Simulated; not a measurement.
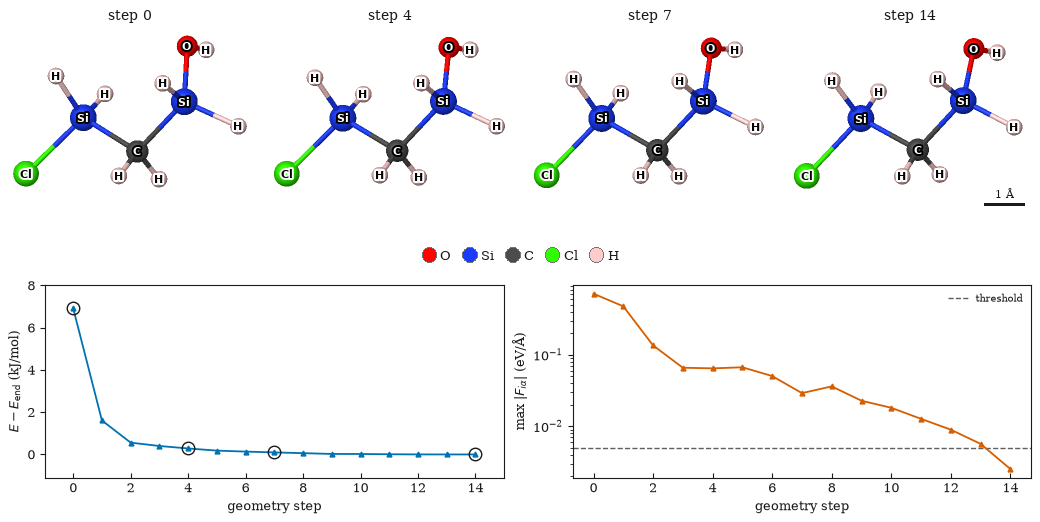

Frames of a relaxation of CH$_{7}$ClOSi$_{2}$, marked on the history of the run. The picture is a ball-and-stick view, seen at a tilt.

The start comes from PBE-D4/def2-SVP.

Theory: RKS PBE0-D4/def2-TZVP.

The input:
```yaml
crystal:
  periodic: [false, false, false]
  atoms:
    - {symbol: O, position_ang: [-0.464628, 1.546637, 1.365687]}
    - {symbol: Si, position_ang: [0.952394, 0.728992, 0.939213]}
    - {symbol: C, position_ang: [0.641805, -0.348499, -0.585260]}
    - {symbol: Si, position_ang: [-1.147530, -0.928806, -0.677718]}
    - {symbol: Cl, position_ang: [-1.343004, -2.364303, -2.188470]}
    - {symbol: H, position_ang: [-0.731161, 2.267693, 0.769060]}
    - {symbol: H, position_ang: [2.091327, 1.684094, 0.679986]}
    - {symbol: H, position_ang: [1.264451, -0.134040, 2.122944]}
    - {symbol: H, position_ang: [1.306997, -1.238693, -0.547722]}
    - {symbol: H, position_ang: [0.885457, 0.200951, -1.519823]}
    - {symbol: H, position_ang: [-1.574961, -1.566023, 0.610828]}
    - {symbol: H, position_ang: [-2.063347, 0.206698, -1.029525]}
basis:
  gaussian: {orbitals: def2-TZVP}
hamiltonian: {xc: pbe0, dispersion: d4}
relax: {f_tol: 0.005, max_steps: 150}
```

Launched with:
```bash
dft run in.yaml --threads 4 --pin off --events-out ev --progress --plain --max-ram 10444MiB
```

Question: What happens along the run?

Answer: Over 14 geometry steps the energy falls by 6.92 kJ/mol. Largest force component: 0.71 eV/Å at the start, 0.0025 eV/Å at the end. The atom that moves furthest after the best rigid fit is H6 (0.29 Å). Largest moves by element: H 0.29 Å, O 0.18 Å, Si 0.08 Å, Cl 0.08 Å, C 0.07 Å. Some distances before and after: O1–Si2 1.691 → 1.650 Å, Si4–Cl5 2.093 → 2.065 Å, C3–Si4 1.883 → 1.858 Å, Si2–C3 1.892 → 1.869 Å. Bond angles that change, for instance: Si2–O1–H6 115.7° → 118.5°. The run took 67 s on 4 threads of Arm Neoverse V2, with other jobs on the host. From step 0 to 4: H6 moves most (0.11 Å), energy −6.64 kJ/mol. From step 4 to 7: H6 moves most (0.12 Å), energy −0.19 kJ/mol. From step 7 to 14: H6 moves most (0.09 Å), energy −0.10 kJ/mol.

```csv
step,"E − E(0), kJ/mol","largest force component, eV/Å"
0,0.00,0.7108
1,-5.31,0.4738
2,-6.36,0.1348
3,-6.52,0.0657
4,-6.64,0.0644
5,-6.74,0.0667
6,-6.78,0.0503
7,-6.82,0.0290
8,-6.86,0.0361
9,-6.90,0.0227
10,-6.90,0.0181
11,-6.91,0.0127
12,-6.92,0.0090
13,-6.92,0.0057
14,-6.92,0.0025
```
